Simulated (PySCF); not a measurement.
**C17H36Si13: NMR shielding calculation**

System: C17H36Si13.
Method: GIAO KT3/pcSseg-1 NMR shielding, non-relativistic, gas phase (PySCF 2.14.0).

The geometry comes from this level: GFN2-xTB. Figures and captions count atoms from 1; the log counts them from 0 in places.

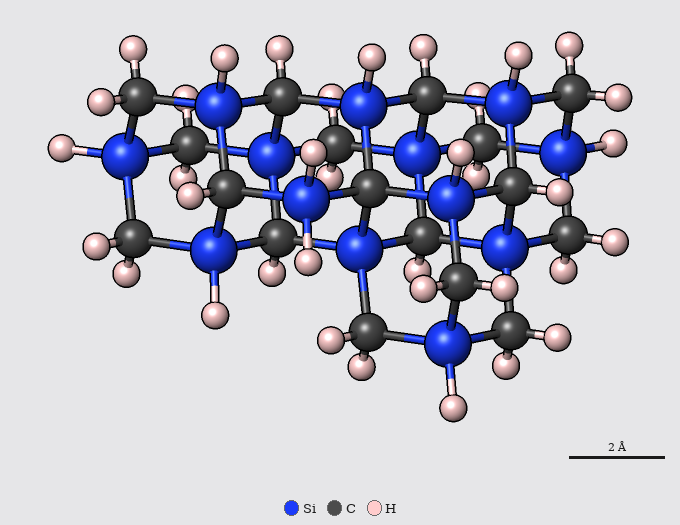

**Figure 1.** The structure as given in the input (ball-and-stick view, seen at a tilt). Bond lengths as drawn: C–H 1.09 Å, C–Si 1.89 to 1.92 Å and H–Si 1.48 to 1.49 Å.

### The input
```
{"job": {"kind": "nmr", "xc": "KT3", "basis": "pcSseg-1", "pop": false}, "charge": 0, "multiplicity": 1}
Si    -2.902599     1.248659    -0.397883
Si    -0.689836    -0.960086    -0.405206
Si    -2.920635    -0.966550    -2.619752
Si    -0.685255     1.242727    -2.610833
C     -1.815959     0.151916    -3.680120
C     -1.828950    -2.031315    -1.497256
C     -3.988635     0.139095    -1.507863
Si    -0.696671     1.250248     1.820137
C     -1.775892     0.164491     0.689392
Si    -0.685253     3.455122    -0.400068
C     -1.760827     2.327666    -1.480937
Si    -2.916697     3.471475     1.822947
C     -1.798414     4.527207     0.711909
C     -1.812825     2.365564     2.897288
C     -3.983874     2.360023     0.717625
Si     1.504429     1.236889    -0.409930
Si     3.722736    -0.954954    -0.395492
Si     1.526084    -0.946794    -2.599659
C      2.593379    -2.033506    -1.475627
C      0.413463     0.140505    -1.519121
Si     1.523227    -3.173565    -0.395400
C      4.798755    -2.063441     0.716984
Si     1.512988    -0.968180     1.818195
C      2.588907     0.120718     0.680032
C      2.632157    -2.077111     2.900804
C      0.432979    -2.054454     0.682333
C      0.407697     0.139722     2.900965
Si     3.743658    -3.180789     1.830297
C      2.632172    -4.244443     0.721097
C      0.387759     2.322653     0.676726
H     -3.778782    -1.816881    -3.484067
H      0.139893     2.105067    -3.499031
H     -2.431083     0.774318    -4.325157
H     -1.201317    -0.455913    -4.337908
H     -2.448921    -2.670794    -0.874229
H     -1.217154    -2.693265    -2.102504
H     -4.639847    -0.475891    -0.891906
H     -4.642524     0.756330    -2.118718
H     -2.404725    -0.469420     1.314054
H      0.154759     4.351323    -1.236179
H     -2.385557     2.958068    -2.113083
H     -3.773471     4.338983     2.672346
H     -2.408023     5.182336     0.094531
H     -1.180469     5.177543     1.326237
H     -2.428496     1.752981     3.551475
H     -1.198066     2.982910     3.548069
H     -4.634595     1.744583     1.334045
H     -4.638132     2.974734     0.104193
H      2.375540     2.114841    -1.242201
H      4.617473    -0.117740    -1.234944
H      2.387063    -0.115896    -3.467747
H      0.759015    -1.822047    -3.514770
H      3.221713    -2.656851    -2.111076
H      0.712266    -4.093440    -1.235913
H      5.452013    -2.674943     0.099035
H      5.451100    -1.444534     1.328029
H      3.213526     0.759906     1.303250
H      3.246304    -1.459632     3.552256
H      2.021686    -2.694631     3.555564
H     -0.198891    -2.687514     1.304499
H     -0.205612    -0.472530     3.556970
H      1.027218     0.753691     3.549759
H      4.609555    -4.039714     2.678453
H      3.244927    -4.899420     0.106393
H      2.012282    -4.894454     1.333678
H      1.028533     2.948454     1.296736
```

The first line tells a small driver script what to run in PySCF; the rest is the geometry in Å.

Run as:
```bash
OMP_NUM_THREADS=4 python <driver script> task.json out
```

### The program's output
```
start: PBE on a coarse grid of 56628 points
cycle   1  E = -4429.2755695653  dE =  3.807e+00  |g| = 1.833e+00  |ddm| = 8.813e+00
cycle   2  E = -4427.6531293995  dE =  1.622e+00  |g| = 2.985e+00  |ddm| = 5.416e+00
cycle   3  E = -4430.0168034668  dE = -2.364e+00  |g| = 5.902e-01  |ddm| = 4.552e+00
cycle   4  E = -4430.1161771605  dE = -9.937e-02  |g| = 1.412e-01  |ddm| = 1.326e+00
cycle   5  E = -4430.1198945538  dE = -3.717e-03  |g| = 7.954e-02  |ddm| = 3.135e-01
cycle   6  E = -4430.1216582369  dE = -1.764e-03  |g| = 1.455e-02  |ddm| = 1.438e-01
cycle   7  E = -4430.1217160694  dE = -5.783e-05  |g| = 5.640e-03  |ddm| = 3.262e-02
final grid: 463500 points
cycle   8  E = -4474.2965827245  dE = -1.123e-01  |g| = 4.397e-01  |ddm| = 1.550e+00
cycle   9  E = -4474.3034327777  dE = -6.850e-03  |g| = 2.150e-01  |ddm| = 5.830e-01
cycle  10  E = -4474.3062550696  dE = -2.822e-03  |g| = 4.577e-02  |ddm| = 2.222e-01
cycle  11  E = -4474.3068092349  dE = -5.542e-04  |g| = 9.865e-03  |ddm| = 6.795e-02
cycle  12  E = -4474.3068337064  dE = -2.447e-05  |g| = 2.717e-03  |ddm| = 2.115e-02
cycle  13  E = -4474.3068382049  dE = -4.498e-06  |g| = 8.550e-04  |ddm| = 6.483e-03
cycle  14  E = -4474.3068397039  dE = -1.499e-06  |g| = 3.364e-04  |ddm| = 1.705e-03
cycle  15  E = -4474.3068368397  dE =  2.864e-06  |g| = 7.750e-05  |ddm| = 6.964e-04
converged SCF energy = -4474.3068368397

GIAO shielding tensors (ppm)
atom      isotropic    diamagn.    paramagn.     s11        s22        s33       span
  0 Si     367.699     884.013    -516.314    365.629    367.707    369.762      4.133
  1 Si     368.500     884.726    -516.226    361.067    369.114    375.318     14.251
  2 Si     383.042     885.151    -502.109    356.987    394.775    397.364     40.377
  3 Si     384.416     885.673    -501.257    357.692    388.771    406.784     49.092
  4 C      183.769     260.294     -76.525    178.407    183.357    189.545     11.137
  5 C      178.392     261.493     -83.101    172.993    178.423    183.759     10.766
  6 C      175.118     259.829     -84.711    170.406    174.448    180.499     10.093
  7 Si     368.644     884.697    -516.053    366.477    369.048    370.405      3.928
  8 C      168.029     265.754     -97.725    163.855    168.566    171.665      7.811
  9 Si     383.103     884.897    -501.795    356.659    387.094    405.555     48.896
 10 C      178.286     266.584     -88.298    172.575    177.925    184.358     11.782
 11 Si     383.833     883.352    -499.519    358.534    395.816    397.150     38.616
 12 C      180.498     257.952     -77.453    171.274    183.248    186.972     15.698
 13 C      174.984     259.271     -84.287    169.216    173.591    182.146     12.930
 14 C      175.076     259.036     -83.960    169.331    173.765    182.132     12.801
 15 Si     382.067     886.586    -504.519    353.514    389.647    403.040     49.527
 16 Si     380.627     884.713    -504.086    354.570    384.547    402.763     48.193
 17 Si     406.435     887.374    -480.939    371.027    390.914    457.364     86.337
 18 C      185.260     266.330     -81.070    175.557    180.586    199.636     24.079
 19 C      182.160     268.876     -86.716    177.758    179.373    189.349     11.591
 20 Si     382.454     885.575    -503.121    352.441    387.421    407.499     55.058
 21 C      180.158     257.428     -77.269    171.452    182.936    186.086     14.634
 22 Si     367.659     884.658    -516.999    364.921    367.645    370.410      5.489
 23 C      175.391     265.657     -90.266    166.719    176.426    183.028     16.309
 24 C      174.496     258.785     -84.288    168.835    172.589    182.066     13.231
 25 C      169.860     265.255     -95.395    160.818    171.704    177.058     16.240
 26 C      167.752     262.703     -94.951    161.235    165.959    176.062     14.827
 27 Si     384.207     882.841    -498.634    360.048    395.359    397.215     37.166
 28 C      180.164     258.119     -77.955    171.549    182.763    186.181     14.632
 29 C      176.313     265.810     -89.497    167.449    178.628    182.863     15.414
 30 H       26.467      29.252      -2.784     22.549     23.126     33.726     11.177
 31 H       26.699      33.298      -6.599     23.986     24.053     32.059      8.073
 32 H       31.990      31.050       0.940     27.497     28.341     40.132     12.635
 33 H       31.397      33.710      -2.313     25.810     30.277     38.104     12.294
 34 H       31.981      36.236      -4.256     27.782     29.765     38.395     10.612
 35 H       30.859      37.094      -6.234     25.849     30.163     36.566     10.718
 36 H       31.796      33.675      -1.879     28.248     28.800     38.340     10.092
 37 H       31.737      31.300       0.437     27.491     28.892     38.828     11.337
 38 H       31.890      40.206      -8.316     29.196     30.096     36.378      7.182
 39 H       26.520      32.238      -5.718     22.448     24.873     32.239      9.791
 40 H       32.155      35.107      -2.952     27.304     29.826     39.336     12.032
 41 H       26.497      27.617      -1.120     22.751     22.905     33.835     11.085
 42 H       31.806      29.220       2.586     27.479     28.315     39.625     12.146
 43 H       31.812      30.710       1.102     27.444     28.600     39.393     11.949
 44 H       31.793      33.849      -2.056     27.846     29.360     38.172     10.326
 45 H       31.747      32.955      -1.208     27.466     29.374     38.400     10.934
 46 H       31.786      32.895      -1.109     28.102     29.006     38.249     10.147
 47 H       31.725      30.562       1.163     27.468     28.981     38.726     11.258
 48 H       26.546      35.415      -8.869     22.885     25.392     31.361      8.476
 49 H       26.456      31.768      -5.312     22.231     25.042     32.094      9.863
 50 H       27.230      32.892      -5.662     22.849     25.819     33.021     10.172
 51 H       26.860      34.277      -7.416     22.311     26.982     31.289      8.978
 52 H       32.333      32.353      -0.019     26.470     29.241     41.288     14.819
 53 H       26.289      33.381      -7.092     21.378     26.605     30.885      9.507
 54 H       31.726      28.080       3.645     27.563     28.094     39.520     11.957
 55 H       31.777      30.133       1.645     27.479     28.636     39.217     11.738
 56 H       32.065      37.508      -5.443     27.131     30.555     38.510     11.379
 57 H       31.729      32.617      -0.888     27.496     29.495     38.196     10.700
 58 H       31.737      33.397      -1.660     27.620     29.540     38.051     10.430
 59 H       31.979      39.576      -7.597     27.938     30.839     37.160      9.222
 60 H       31.722      36.892      -5.170     27.571     30.510     37.087      9.516
 61 H       31.677      36.068      -4.391     27.188     30.572     37.272     10.084
 62 H       26.504      26.910      -0.405     22.785     22.940     33.788     11.003
 63 H       31.698      28.801       2.898     27.573     28.017     39.506     11.933
 64 H       31.804      31.757       0.047     27.557     28.850     39.004     11.447
 65 H       32.116      37.511      -5.395     27.188     30.523     38.637     11.448
```

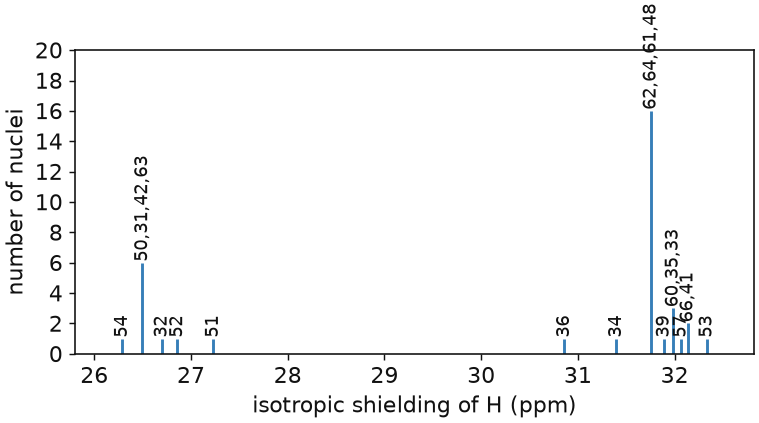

**Figure 2.** Isotropic shieldings of the hydrogen nuclei in this fixed geometry, labelled by atom number; shielding grows to the right, so chemical shift grows to the left. The least shielded is H54 (26.3 ppm), the most shielded H53 (32.3 ppm).

### Summary

| quantity | value |
| --- | --- |
| outcome | converged |
| total energy | −4474.306837 hartree |
| HOMO | −5.87 eV |
| LUMO | −0.92 eV |
| dipole moment | 2.08 D |
| isotropic shielding, Si | 367.7 to 406.4 ppm |
| isotropic shielding, C | 167.8 to 185.3 ppm |
| isotropic shielding, H | 26.3 to 32.3 ppm |
| hardware | 4 CPU threads, shared host |
| wall time | 52 s (CPU time 2.9 min) |
| peak memory | 2.7 GiB |

Hardware used: 4 threads of Intel Xeon 6975P-C. The machine was shared with other jobs.
